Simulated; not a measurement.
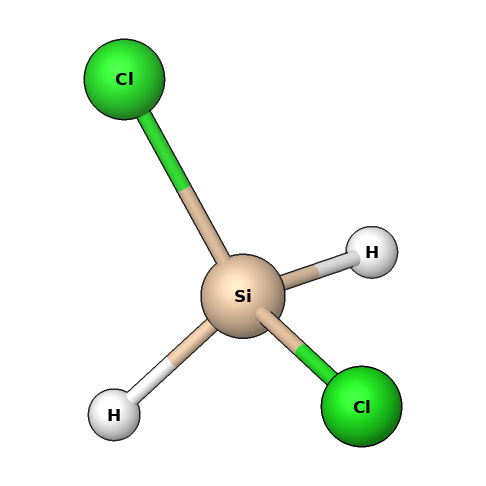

A ball-and-stick model of a molecule.

The computed structure is the end point of a PBE0-D4/def2-TZVP optimisation.

Which formula does it have?

Cl2H2Si, 5 atoms: 2 chlorine, 2 hydrogen and 1 silicon.

How many atoms are distinct by symmetry?

3: 1 Si, 2 H, 2 Cl.

How many bonds of each kind are drawn?

2 Si–H, 2 Cl–Si. Sticks follow a distance rule.

Give the symmetry (Schoenflies symbol).

C2v.

Timing: the PBE0-D4/def2-TZVP relaxation behind this (5 atoms in its input) took 3 s of wall time on 4 threads of Arm Neoverse V2. The host was shared, so the time is rough. The program was a development build.
